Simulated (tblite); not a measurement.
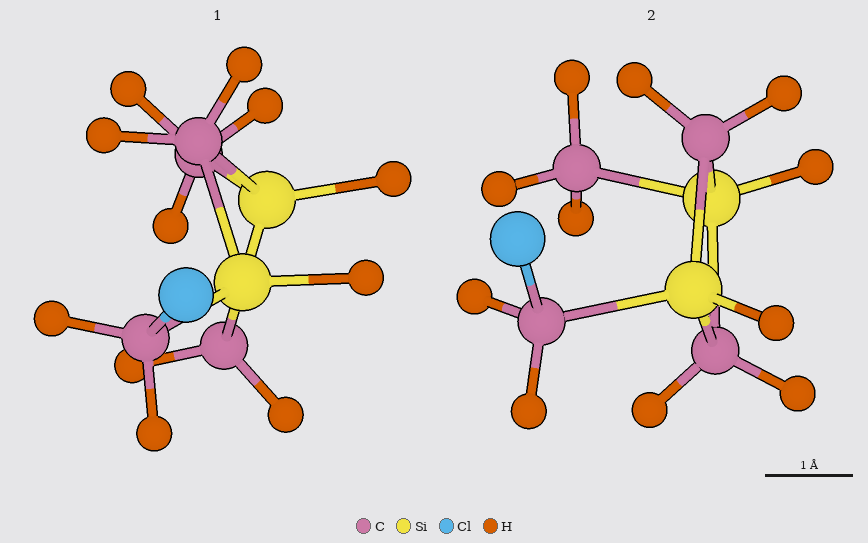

Two geometries of C$_{4}$H$_{11}$ClSi$_{2}$, drawn at one scale. One is the start of a relaxation, the other its converged end. Style: ball-and-stick. Shown from a free direction.

Computed with GFN2-xTB geometry optimisation, gas phase in tblite. 

Question: Which of the two is the end point?

Answer: Structure 2 is the relaxed one. Over 130 geometry steps the energy falls by 16.9 kcal/mol. The largest move after the best rigid fit is that of an H atom, 1.70 Å. Largest moves by element: H 1.70 Å, Cl 1.55 Å, C 0.86 Å, Si 0.23 Å. Near-neighbour distances that change, for instance: C–Si 1.843 → 1.911 Å, C–Si 1.870 → 1.925 Å, C–H 1.127 → 1.087 Å, C–Si 1.858 → 1.897 Å. Bond angles that change, for instance: H–C–H 117.1° → 106.5°, H–C–H 116.1° → 106.6°, C–Si–H 109.2° → 118.0°. Among other motions, torsion angles change about C–Si by about 50°, C–Si by about 45°, C–Si by about 45°.

Run time: the GFN2-xTB geometry optimisation behind this (18 atoms in its input) needed 4.2 s of wall time on one thread of Intel Xeon at 2.5 GHz, with a peak memory of 0.18 GiB. The host was shared with other jobs, which can slow a run.
